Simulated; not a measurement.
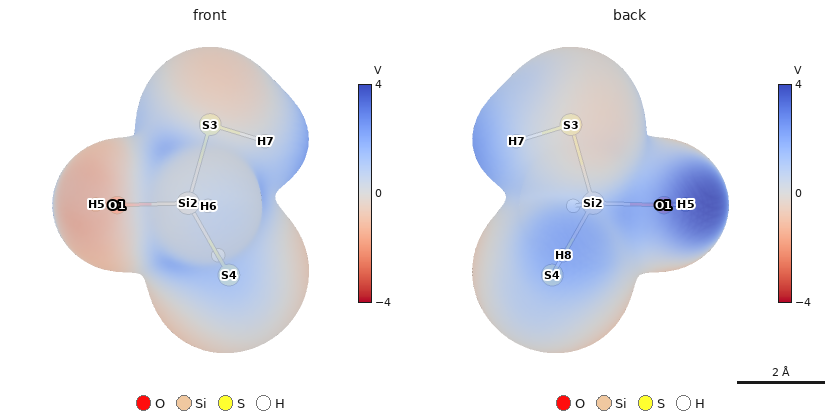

H$_{4}$OS$_{2}$Si (SMILES O[SiH](S)S). The electrostatic potential painted on the density surface at 0.004 e/bohr³, seen from the front and from behind; red is negative and blue positive.

Geometry: PBE0-D4/def2-TZVP.

All numbers below come from an electronic-structure code, RKS PBE0-D4/def2-TZVPP.

```
atom    x (Å)    y (Å)    z (Å)
   O  -0.8089   1.4568  -0.7514
  Si   0.0708   0.5212   0.2616
   S   1.6173  -0.3613  -0.9174
   S  -1.0033  -1.0021   1.2983
   H  -1.2275   1.0387  -1.5060
   H   0.5509   1.4369   1.3137
   H   1.9105  -1.3027  -0.0057
   H  -1.0174  -1.8447   0.2512
```

Question: Describe the electrostatic potential map.

Answer: The most negative region (about −1.2 V, or −28 kcal/mol for a unit charge) lies over O1, the most positive (about +3.7 V, or +85 kcal/mol for a unit charge) over H5. O1 is a likely acceptor of a hydrogen bond.

Cost: the PBE0-D4/def2-TZVPP single point behind this (8 atoms in its input) took 3.6 s (wall time) on 2 threads of Arm Neoverse V2. The host was shared with other jobs. The program was a development build.
